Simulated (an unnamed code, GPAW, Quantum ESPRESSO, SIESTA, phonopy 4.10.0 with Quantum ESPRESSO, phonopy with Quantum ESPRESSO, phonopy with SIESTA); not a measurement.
**CsHPbBr2 (P4/mmm): frozen phonons in the unit cell**

Is this structure of CsHPbBr2 (P4/mmm) stable at the zone centre, and do the programs agree?

Main program and level: Quantum ESPRESSO 7.5; DFT LDA, scalar-relativistic, plane waves, JTH PAW pseudopotentials (first level).

The structure was built from a prototype and need not be the compound's stable phase.

## (1) The starting structure

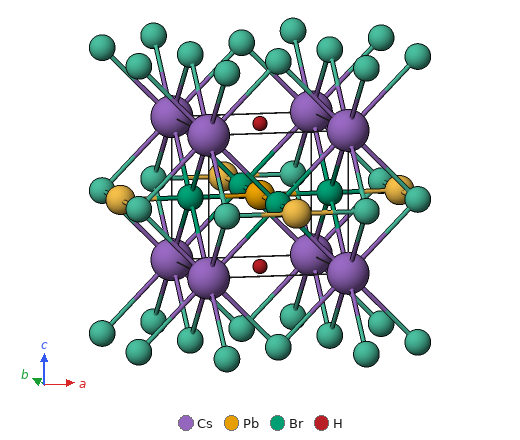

Start, viewed slightly off an axis; caesium purple, lead orange, bromine teal, hydrogen red. Some periodic images of atoms are drawn too.

## (2) A first look

A cheap run with smearing and empty bands tells whether the crystal has a gap, which sets the smearing width and the k meshes later on.

This step: DFT LDA, scalar-relativistic, plane waves, PAW; PAW set soft_1 (unnamed code).

Input file input.yaml:

```yaml
crystal:
  lattice:
    - [5.74886667, 0.0, 0.0]
    - [0.0, 5.74886667, 0.0]
    - [0.0, 0.0, 5.74886667]
  atoms:
    - { symbol: Cs, position: [0.0, 0.0, 0.0] }
    - { symbol: Pb, position: [0.5, 0.5, 0.5] }
    - { symbol: Br, position: [0.5, 0.0, 0.5] }
    - { symbol: Br, position: [0.0, 0.5, 0.5] }
    - { symbol: H, position: [0.5, 0.5, 0.0] }
kpoints:
  mp_grid: { grid: [4, 4, 4] }
hamiltonian:
  xc: lda
  pseudopotentials: { kind: paw, paw: { folder: soft_1 }, xc_functional: pbe }
scf:
  occupations: { method: gaussian, width: 0.1 }
output:
  forces: true
  stress: true
  eigenvalues: true
```

Started as:

```
> dft run input.yaml --threads 4 --pin off --max-ram 9216MiB --backend cpu --events-out ev --progress --plain --runs-dir out
```

Numbers of over 12 decimals in the logs are rounded to 6 here.

The program printed:

```text
Engine: dft, aarch64-unknown-linux-gnu
Pseudopotentials: kind: paw
Pseudopotential: Cs, paw, valence charge 9, recommended cutoff 420 eV (normal), soft_1/Cs.paw
Pseudopotential: Pb, paw, valence charge 14, recommended cutoff 420 eV (normal), soft_1/Pb.paw
Pseudopotential: Br, paw, valence charge 7, recommended cutoff 420 eV (normal), soft_1/Br.paw
Pseudopotential: H, paw, valence charge 1, recommended cutoff 420 eV (normal), soft_1/H.paw
Functional definition: SPW92
  exchange = slater_x
  correlation = pw_c
Crystal: 5 atoms, lattice volume = 189.997 Å³
Basis set: ecut = 420 eV, 3743 PW (Γ)
Bands: 24, of which v1, the nominal top of the filled ones, is band 19 counted from 1 (18 counted from 0)
Symmetry: 16 space group operations
Space group: P4/mmm (ITA 123), of the structure as read, at distance tolerance 5.7e-5 Å
k-points: 18 of 64
[...]
--- Forces (eV/Å), atoms counted from 1 ---
  atom   1  Cs    -0.00000000    -0.00000000     0.00000000
  atom   2  Pb    -0.00000000    -0.00000000     0.00000000
  atom   3  Br     0.00000000    -0.00000000     0.00000000
  atom   4  Br     0.00000000    -0.00000000     0.00000000
  atom   5  H      0.00000000     0.00000000     0.00000000
  max |Σ_I F_I| component: 7.69e-30 eV/Å
--- Stress (GPa, compression-positive) ---
        0.261967       0.000000       0.000000
        0.000000       0.261967       0.000000
        0.000000       0.000000      -5.031524
  P = ⅓ Tr σ = -1.5025 GPa (-15.025 kbar)
--- Band table (eV; the first three rows and the last of 18) ---
  k-point 0: bands = [... 15 lower, 0.5677, 0.6308, 0.6308, 2.7016, 5.1539, 6.0074, 7.0668, 7.3631, ... 1 higher]
  k-point 1: bands = [... 15 lower, 0.4944, 0.5940, 0.5940, 2.4286, 6.0071, 6.7061, 7.5524, 7.8019, ... 1 higher]
  k-point 2: bands = [... 15 lower, 0.4248, 0.5589, 0.5589, 2.2005, 7.4150, 7.6327, 8.1974, 8.2141, ... 1 higher]
  k-point 17: bands = [... 15 lower, 0.5346, 1.1080, 1.2875, 2.3933, 4.5618, 4.5618, 6.8121, 7.4195, ... 1 higher]
[key lines of the parts left out:]
SCF converged after 8 iterations
Free energy (F): -22515.524543 eV
Fermi energy:    3.522970 eV
```

Run time: 1.7 s. Hardware: 4 threads of Arm Neoverse V1, shared host; peak memory 0.49 GiB; 6 s of CPU time.

Numbers from this step:

```
pressure          : -1.503 GPa
volume per atom   : 38.00 Å³
gap on the k-mesh : 0.6884 eV
```

A gap of 0.69 eV opens on this mesh, so the crystal is taken as an insulator; the start stands at -1.5 GPa.

## (3) Relaxing the cell, Quantum ESPRESSO LDA

A level has its own equilibrium cell, which is sought here; levels that aren't relaxed below take the first one's cell. Plane waves with JTH PAW potentials: the basis doesn't move with the atoms and converges with the cutoff.

This step: DFT LDA, scalar-relativistic, plane waves, JTH PAW pseudopotentials (Quantum ESPRESSO 7.5).

Input file relax.py:

```python
import os
import numpy as np
from ase.io import read, write
from ase.calculators.espresso import Espresso, EspressoProfile
from ase.constraints import FixSymmetry
from ase.optimize import BFGS
from ase.filters import FrechetCellFilter

def calculator(label):
    return Espresso(profile=EspressoProfile(command='mpirun -n 4 pw.x -nk 4', pseudo_dir=os.path.abspath('pseudo')), directory=label,
                    pseudopotentials={'Cs': 'Cs.upf', 'Pb': 'Pb.upf', 'Br': 'Br.upf', 'H': 'H.upf'}, kpts=(4, 4, 4),
                    input_data=dict(ecutwfc=54.0, ecutrho=270.0, occupations='smearing', smearing='gaussian', degauss=0.002, conv_thr=1e-10,
                                    mixing_beta=0.7, electron_maxstep=200, tprnfor=True, tstress=True, disk_io='none'))

atoms = read('POSCAR')
atoms.set_constraint(FixSymmetry(atoms, symprec=1e-3))
atoms.calc = calculator('relax')
opt = BFGS(FrechetCellFilter(atoms), trajectory='relax.traj')
if not opt.run(fmax=0.002, steps=80):
    raise RuntimeError('relaxation not converged')
print('cell', atoms.cell.cellpar().round(4), 'volume per atom', round(atoms.get_volume() / len(atoms), 4))
```

Input file POSCAR:

```
Cs Pb Br H 
 1.0000000000000000
     5.7488666700000000    0.0000000000000000    0.0000000000000000
     0.0000000000000000    5.7488666700000000    0.0000000000000000
     0.0000000000000000    0.0000000000000000    5.7488666700000000
 Cs  Pb  Br  H  
   1   1   2   1
Direct
  0.0000000000000000  0.0000000000000000  0.0000000000000000
  0.5000000000000000  0.5000000000000000  0.5000000000000000
  0.5000000000000000  0.0000000000000000  0.5000000000000000
  0.0000000000000000  0.5000000000000000  0.5000000000000000
  0.5000000000000000  0.5000000000000000  0.0000000000000000
```

Started as:

```
> python relax.py
```

The program printed:

```text
[banners, grids, parts of the stress and lines that vanish by symmetry left out]
[clock times left out]
Step          Energy          fmax
BFGS:    0   -22428.139911        1.218758
BFGS:    1   -22428.160617        1.213984
BFGS:    2   -22428.391834        1.140181
BFGS:    3   -22428.604464        1.025109
[...]
BFGS:   11   -22429.095364        0.006910
BFGS:   12   -22429.095540        0.000756
cell [ 5.8756  5.8756  4.4173 90.     90.     90.    ] volume per atom 30.4996
```

Step by step:

| step | energy less that of the first step (eV) | volume (Å³) |
| --- | --- | --- |
| 1 | 0.0000 | 190.00 |
| 2 | -0.0207 | 189.38 |
| 3 | -0.2519 | 182.43 |
| 4 | -0.4646 | 175.75 |
| 5 | -0.6499 | 169.35 |
| 6 | -0.7978 | 163.21 |
| 7 | -0.8969 | 157.36 |
| 8 | -0.9400 | 151.82 |
| 9 | -0.9434 | 149.88 |
| 10 | -0.9439 | 149.11 |
| 11 | -0.9457 | 149.45 |
| 12 | -0.9555 | 152.34 |
| 13 | -0.9556 | 152.50 |

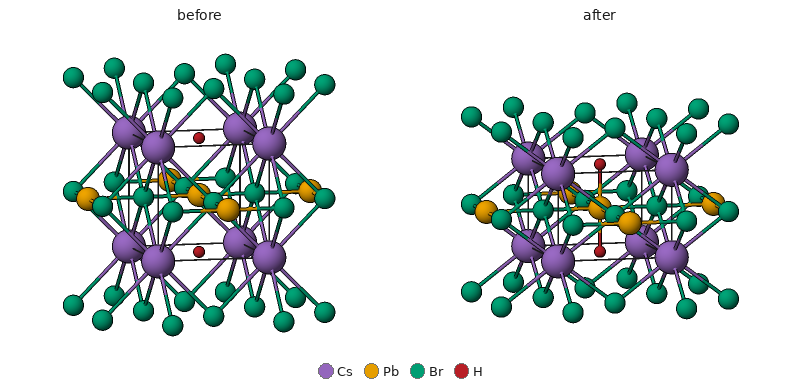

Before and after, at one scale.

| cell as run | before | after | change |
| --- | --- | --- | --- |
| a (Å) | 5.749 | 5.876 | +2.2 % |
| b (Å) | 5.749 | 5.876 | +2.2 % |
| c (Å) | 5.749 | 4.417 | -23.2 % |
| volume (Å³/atom) | 38.00 | 30.50 | -19.7 % |

The relaxed structure:

```
CELL_PARAMETERS angstrom
5.87560 0.00000 0.00000
0.00000 5.87560 0.00000
0.00000 0.00000 4.41733
ATOMIC_POSITIONS crystal
Cs 0.00000 0.00000 0.00000
Pb 0.50000 0.50000 0.50000
Br 0.50000 0.00000 0.50000
Br 0.00000 0.50000 0.50000
H 0.50000 0.50000 0.00000
```

Worked out from the results:

| Quantity | Value |
| --- | --- |
| volume per atom | 30.50 Å³ |

The cutoff is raised for this step, since the stress converges more slowly than the forces and a low one would shrink the cell.

## (4) Forces on displaced atoms, Quantum ESPRESSO LDA (own cell)

At the zone centre all cells move alike, so single atoms of the unit cell are moved, by 0.02 Å along the few directions that symmetry leaves unlike.

Input file forces.py:

```python
import os
import numpy as np
from ase.io import read, write
from ase.calculators.espresso import Espresso, EspressoProfile
from glob import glob

def calculator(label):
    return Espresso(profile=EspressoProfile(command='mpirun -n 4 pw.x -nk 4', pseudo_dir=os.path.abspath('pseudo')), directory=label,
                    pseudopotentials={'Cs': 'Cs.upf', 'Pb': 'Pb.upf', 'Br': 'Br.upf', 'H': 'H.upf'}, kpts=(4, 4, 4),
                    input_data=dict(ecutwfc=40.0, ecutrho=200.0, occupations='smearing', smearing='gaussian', degauss=0.002, conv_thr=1e-10,
                                    mixing_beta=0.7, electron_maxstep=200, tprnfor=True, tstress=False, disk_io='none'))

forces = []
for name in sorted(glob('POSCAR-*')):
    atoms = read(name, format='vasp')
    atoms.calc = calculator(name.replace('POSCAR', 'disp'))
    forces.append(atoms.get_forces())
    print(name, 'energy', round(atoms.get_potential_energy(), 6), 'eV  largest force', round(float(abs(forces[-1]).max()), 5), 'eV/A', flush=True)
np.save('forces.npy', np.array(forces))
```

Input file POSCAR:

```
Cs Pb Br H 
 1.0000000000000000
     5.8755955000000011    0.0000000000000000    0.0000000000000000
     0.0000000000000000    5.8755955000000011    0.0000000000000000
     0.0000000000000000    0.0000000000000000    4.4173324999999997
 Cs  Pb  Br  H  
   1   1   2   1
Direct
  0.0000000000000000  0.0000000000000000  0.0000000000000000
  0.5000000000000000  0.5000000000000000  0.5000000000000000
  0.5000000000000000  0.0000000000000000  0.5000000000000000
  0.0000000000000000  0.5000000000000000  0.5000000000000000
  0.5000000000000000  0.5000000000000000  0.0000000000000000
```

Input file displace.py:

```python
import phonopy
from phonopy.interface.calculator import read_crystal_structure, write_supercells_with_displacements

cell, info = read_crystal_structure('POSCAR', interface_mode='vasp')
ph = phonopy.Phonopy(cell, supercell_matrix=[1, 1, 1], primitive_matrix='P')
ph.generate_displacements(distance=0.02)
write_supercells_with_displacements('vasp', ph.supercell, ph.supercells_with_displacements)
ph.save('phonopy_disp.yaml')
print(len(ph.supercells_with_displacements), 'displaced supercells of', len(ph.supercell), 'atoms')
```

Started as:

```
> python displace.py
> python forces.py
```

The program printed:

```text
POSCAR-001 energy -22429.021822 eV  largest force 0.01447 eV/A
POSCAR-002 energy -22429.022083 eV  largest force 0.05241 eV/A
POSCAR-003 energy -22429.021755 eV  largest force 0.04112 eV/A
POSCAR-004 energy -22429.022792 eV  largest force 0.06066 eV/A
```

The largest force components lie between 0.014 and 0.061 eV/Å. The forces are taken at 40 Ry, well under the cutoff of the relaxation, so they carry a larger basis error.

## (5) Force constants by phonopy, Quantum ESPRESSO LDA (own cell)

Forces over shifts give the constants, symmetry fills in the rest, and the drift of the forces is removed so that the acoustic modes vanish at Γ.

Input file phonons.py:

```python
import numpy as np
import phonopy

ph = phonopy.load('phonopy_disp.yaml', produce_fc=False, is_nac=False)
f = np.load('forces.npy')
ph.forces = f - f.mean(axis=1, keepdims=True)
ph.produce_force_constants()
ph.symmetrize_force_constants()
ph.run_qpoints([[0, 0, 0]])
print('THz', np.round(ph.qpoints.frequencies[0], 3))
ph.set_irreps([0, 0, 0], degeneracy_tolerance=0.05)
ph.show_irreps()
```

Started as:

```
> python phonons.py
```

The program printed:

```text
THz [-30.582 -30.582 -29.787  -0.      0.      0.      0.894   0.894   1.161
   1.458   1.96    2.031   2.031   3.35    3.35 ]

-------------------------------
  Irreducible representations
-------------------------------
q-point: [0. 0. 0.]
Point group: 4/mmm
Point group at q-point: 4/mmm

Original rotation matrices:

     1         2         3         4         5         6
 --------  --------  --------  --------  --------  --------
  1  0  0  -1  0  0   0 -1  0   0  1  0  -1  0  0   1  0  0
  0  1  0   0 -1  0   1  0  0  -1  0  0   0 -1  0   0  1  0
  0  0  1   0  0 -1   0  0  1   0  0 -1   0  0  1   0  0 -1

     7         8         9        10        11        12
 --------  --------  --------  --------  --------  --------
  0  1  0   0 -1  0   1  0  0  -1  0  0   0 -1  0   0  1  0
 -1  0  0   1  0  0   0 -1  0   0  1  0  -1  0  0   1  0  0
  0  0  1   0  0 -1   0  0 -1   0  0  1   0  0 -1   0  0  1

    13        14        15        16
 --------  --------  --------  --------
 -1  0  0   1  0  0   0  1  0   0 -1  0
  0  1  0   0 -1  0   1  0  0  -1  0  0
  0  0 -1   0  0  1   0  0 -1   0  0  1

Transformation matrix:

 1.000  0.000  0.000
 0.000  1.000  0.000
 0.000  0.000  1.000

Rotation matrices after transformation matrix:

     E         i        C4        S4        C2        sgh
 --------  --------  --------  --------  --------  --------
  1  0  0  -1  0  0   0 -1  0   0  1  0  -1  0  0   1  0  0
  0  1  0   0 -1  0   1  0  0  -1  0  0   0 -1  0   0  1  0
  0  0  1   0  0 -1   0  0  1   0  0 -1   0  0  1   0  0 -1

    C4        S4        C2'       sgv      C2''       sgd
 --------  --------  --------  --------  --------  --------
  0  1  0   0 -1  0   1  0  0  -1  0  0   0 -1  0   0  1  0
 -1  0  0   1  0  0   0 -1  0   0  1  0  -1  0  0   1  0  0
  0  0  1   0  0 -1   0  0 -1   0  0  1   0  0 -1   0  0  1

    C2'       sgv      C2''       sgd
 --------  --------  --------  --------
 -1  0  0   1  0  0   0  1  0   0 -1  0
  0  1  0   0 -1  0   1  0  0  -1  0  0
  0  0 -1   0  0  1   0  0 -1   0  0  1

Character table:

  1 ( -30.582): Eu
    ( 2,   0.0) ( 2, 180.0) ( 0,   0.0) ( 0,   0.0) ( 2, 180.0) ( 2,   0.0)
    ( 0,   0.0) ( 0,   0.0) ( 0,   0.0) ( 0,   0.0) ( 0,   0.0) ( 0,   0.0)
    ( 0,   0.0) ( 0,   0.0) ( 0,   0.0) ( 0,   0.0)

  3 ( -29.787): A2u
    ( 1,   0.0) ( 1, 180.0) ( 1,   0.0) ( 1, 180.0) ( 1,   0.0) ( 1, 180.0)
    ( 1,   0.0) ( 1, 180.0) ( 1, 180.0) ( 1,   0.0) ( 1, 180.0) ( 1,   0.0)
    ( 1, 180.0) ( 1,   0.0) ( 1, 180.0) ( 1,   0.0)

  4 (  -0.000): Not found. Try adjusting tolerance value in IRREPS.
    ( 3,   0.0) ( 3, 180.0) ( 1,   0.0) ( 1, 180.0) ( 1, 180.0) ( 1,   0.0)
    ( 1,   0.0) ( 1, 180.0) ( 1, 180.0) ( 1,   0.0) ( 1, 180.0) ( 1,   0.0)
    ( 1, 180.0) ( 1,   0.0) ( 1, 180.0) ( 1,   0.0)

  7 (   0.894): Eu
    ( 2,   0.0) ( 2, 180.0) ( 0,   0.0) ( 0,   0.0) ( 2, 180.0) ( 2,   0.0)
    ( 0,   0.0) ( 0,   0.0) ( 0,   0.0) ( 0,   0.0) ( 0,   0.0) ( 0,   0.0)
    ( 0,   0.0) ( 0,   0.0) ( 0,   0.0) ( 0,   0.0)

  9 (   1.161): A2u
    ( 1,   0.0) ( 1, 180.0) ( 1,   0.0) ( 1, 180.0) ( 1,   0.0) ( 1, 180.0)
    ( 1,   0.0) ( 1, 180.0) ( 1, 180.0) ( 1,   0.0) ( 1, 180.0) ( 1,   0.0)
    ( 1, 180.0) ( 1,   0.0) ( 1, 180.0) ( 1,   0.0)

 10 (   1.458): B2u
    ( 1,   0.0) ( 1, 180.0) ( 1, 180.0) ( 1,   0.0) ( 1,   0.0) ( 1, 180.0)
    ( 1, 180.0) ( 1,   0.0) ( 1, 180.0) ( 1,   0.0) ( 1,   0.0) ( 1, 180.0)
    ( 1, 180.0) ( 1,   0.0) ( 1,   0.0) ( 1, 180.0)

 11 (   1.960): A2u
    ( 1,   0.0) ( 1, 180.0) ( 1,   0.0) ( 1, 180.0) ( 1,   0.0) ( 1, 180.0)
    ( 1,   0.0) ( 1, 180.0) ( 1, 180.0) ( 1,   0.0) ( 1, 180.0) ( 1,   0.0)
    ( 1, 180.0) ( 1,   0.0) ( 1, 180.0) ( 1,   0.0)

 12 (   2.031): Eu
    ( 2,   0.0) ( 2, 180.0) ( 0,   0.0) ( 0,   0.0) ( 2, 180.0) ( 2,   0.0)
    ( 0,   0.0) ( 0,   0.0) ( 0,   0.0) ( 0,   0.0) ( 0,   0.0) ( 0,   0.0)
    ( 0,   0.0) ( 0,   0.0) ( 0,   0.0) ( 0,   0.0)

 14 (   3.350): Eu
    ( 2,   0.0) ( 2, 180.0) ( 0,   0.0) ( 0,   0.0) ( 2, 180.0) ( 2,   0.0)
    ( 0,   0.0) ( 0,   0.0) ( 0,   0.0) ( 0,   0.0) ( 0,   0.0) ( 0,   0.0)
    ( 0,   0.0) ( 0,   0.0) ( 0,   0.0) ( 0,   0.0)
```

Numbers from this step:

| Quantity | Value |
| --- | --- |
| highest optical zone-centre mode (no LO-TO term) | 111.7 cm⁻¹ |
| lowest optical zone-centre mode | -1020 cm⁻¹ |

No LO-TO term; unit eigenvectors of the mass-weighted matrix. Modes at Γ, with each element's share of the kinetic energy (negative means imaginary):

| mode | frequency (cm⁻¹) | Cs % | Pb % | Br % | H % |
| --- | --- | --- | --- | --- | --- |
| 1 | -1020.1 | 0 | 0 | 0 | 100 |
| 2 | -1020.1 | 0 | 0 | 0 | 100 |
| 3 | -993.6 | 0 | 1 | 0 | 99 |
| 4 | 0.0 | 27 | 41 | 32 | 0 |
| 5 | 0.0 | 27 | 41 | 32 | 0 |
| 6 | 0.0 | 27 | 41 | 32 | 0 |
| 7 | 29.8 | 39 | 31 | 30 | 0 |
| 8 | 29.8 | 39 | 31 | 30 | 0 |
| 9 | 38.7 | 29 | 57 | 14 | 0 |
| 10 | 48.6 | 0 | 0 | 100 | 0 |
| 11 | 65.4 | 44 | 1 | 54 | 0 |
| 12 | 67.8 | 34 | 0 | 66 | 0 |
| 13 | 67.8 | 34 | 0 | 66 | 0 |
| 14 | 111.7 | 0 | 27 | 72 | 0 |
| 15 | 111.7 | 0 | 27 | 72 | 0 |

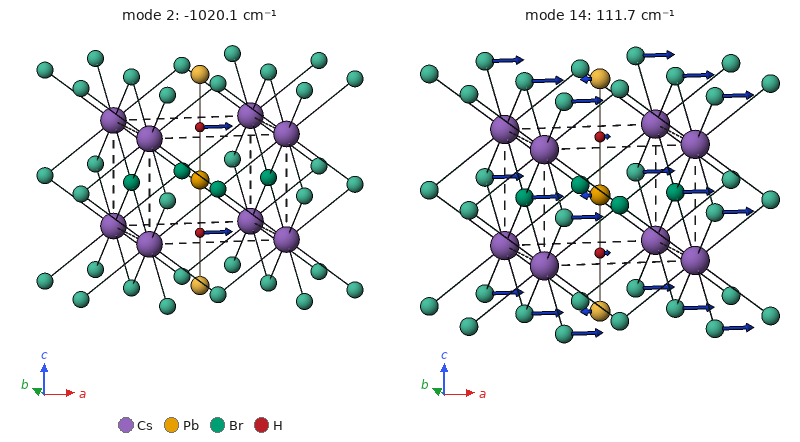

Displacement patterns of modes 2 and 14 at Γ; arrows are exaggerated. Some periodic images of atoms are drawn too.

The lowest optical mode at Γ is imaginary, 1020i cm⁻¹.

## (6) Forces on displaced atoms, GPAW LDA dzp

Atomic orbitals (dzp) on a grid make a smaller and less complete basis than plane waves.

This step: DFT LDA, scalar-relativistic, numerical atomic orbitals (dzp), GPAW PAW setups (GPAW 26.7.0).

Input file forces.py:

```python
import os
import numpy as np
from ase.io import read, write
from gpaw import GPAW, FermiDirac
from glob import glob
from ase.parallel import parprint, world

def calculator(label):
    return GPAW(mode='lcao', basis='dzp', h=0.14, xc='LDA', kpts={'size': (4, 4, 6), 'gamma': True},
                occupations=FermiDirac(0.01), convergence={'density': 1e-7}, maxiter=200, txt=label + '.txt')

forces = []
for name in sorted(glob('POSCAR-*')):
    atoms = read(name, format='vasp')
    atoms.calc = calculator(name.replace('POSCAR', 'disp'))
    forces.append(atoms.get_forces())
    parprint(name, 'energy', round(atoms.get_potential_energy(), 6), 'eV  largest force', round(float(abs(forces[-1]).max()), 5), 'eV/A', flush=True)
if world.rank == 0:
    np.save('forces.npy', np.array(forces))
```

POSCAR is that of step 4.

displace.py is that of step 4.

Started as:

```
> python displace.py
> mpirun -n 4 gpaw python forces.py
```

The program printed:

```text
POSCAR-001 energy -16.629513 eV  largest force 0.01214 eV/A
POSCAR-002 energy -16.629177 eV  largest force 0.05769 eV/A
```

The run was cut off at its time limit.

The time allotted to this level ran out, so this level gives no phonons.

## (7) Forces on displaced atoms, SIESTA LDA DZP

Strictly confined atomic orbitals (DZP) keep the basis small; forces then carry an error of the basis and a ripple from the real-space grid.

This step: DFT LDA, numerical atomic orbitals (DZP), PseudoDojo norm-conserving pseudopotentials converted to PSML (SIESTA 5.4.2).

Input file forces.py:

```python
import os
import numpy as np
from ase.io import read, write
from ase.units import Rydberg
from ase.calculators.siesta import Siesta
from ase.calculators.siesta.parameters import Species
from glob import glob

def calculator(label):
    return Siesta(label='siesta', directory=label, command='mpirun -n 4 siesta < PREFIX.fdf > PREFIX.out', xc='PW92', basis_set='DZP',
                  energy_shift=0.01 * Rydberg, mesh_cutoff=800 * Rydberg, spin='non-polarized', pseudo_path=os.path.abspath('pseudo'), symlink_pseudos=True,
                  species=[Species(symbol=e, basis_set='DZP', pseudopotential=e + '.psml') for e in ['Cs', 'Pb', 'Br', 'H']],
                  fdf_arguments={'kgrid.MonkhorstPack': ['4 0 0 0.0', '0 4 0 0.0', '0 0 6 0.0'], 'SCF.DM.Tolerance': 1e-6, 'MaxSCFIterations': 200, 'SCF.MustConverge': True,
                                 'ElectronicTemperature': '0.01 eV', 'SCF.Mixer.Weight': 0.2, 'SCF.Mixer.History': 8, 'Diag.ParallelOverK': True,
                                 'Grid.CellSampling': ['0.5 0.5 0.0', '0.5 0.0 0.5', '0.0 0.5 0.5']})

forces = []
for name in sorted(glob('POSCAR-*')):
    atoms = read(name, format='vasp')
    atoms.calc = calculator(name.replace('POSCAR', 'disp'))
    forces.append(atoms.get_forces())
    print(name, 'energy', round(atoms.get_potential_energy(), 6), 'eV  largest force', round(float(abs(forces[-1]).max()), 5), 'eV/A', flush=True)
np.save('forces.npy', np.array(forces))
```

POSCAR is that of step 6.

displace.py is that of step 6.

Started as:

```
> python displace.py
> python forces.py
```

The program printed:

```text
POSCAR-001 energy -3425.593169 eV  largest force 0.01609 eV/A
POSCAR-002 energy -3425.593122 eV  largest force 0.05598 eV/A
POSCAR-003 energy -3425.593021 eV  largest force 0.04364 eV/A
POSCAR-004 energy -3425.593706 eV  largest force 0.02835 eV/A
```

Numbers from this step:

```yaml
net_force_left_over_by_displaced_cell: 0, 6.00e-5, 6.00e-5, 4.00e-5 eV/Å
```

The largest force components lie between 0.016 and 0.056 eV/Å.

[end of part 1 of 2]

[Host names and launcher messages were left out of these logs when they were recorded.]

[Logs are printed without paths, hosts, clocks, repeated set-up lines and the standing remarks that a program may print on its own settings, such as how far it seeks lower states.]

[Hosts, paths, dates, database ids (printed as entryN), source tags and the programs' standing remarks are cut or masked in the printed files.]
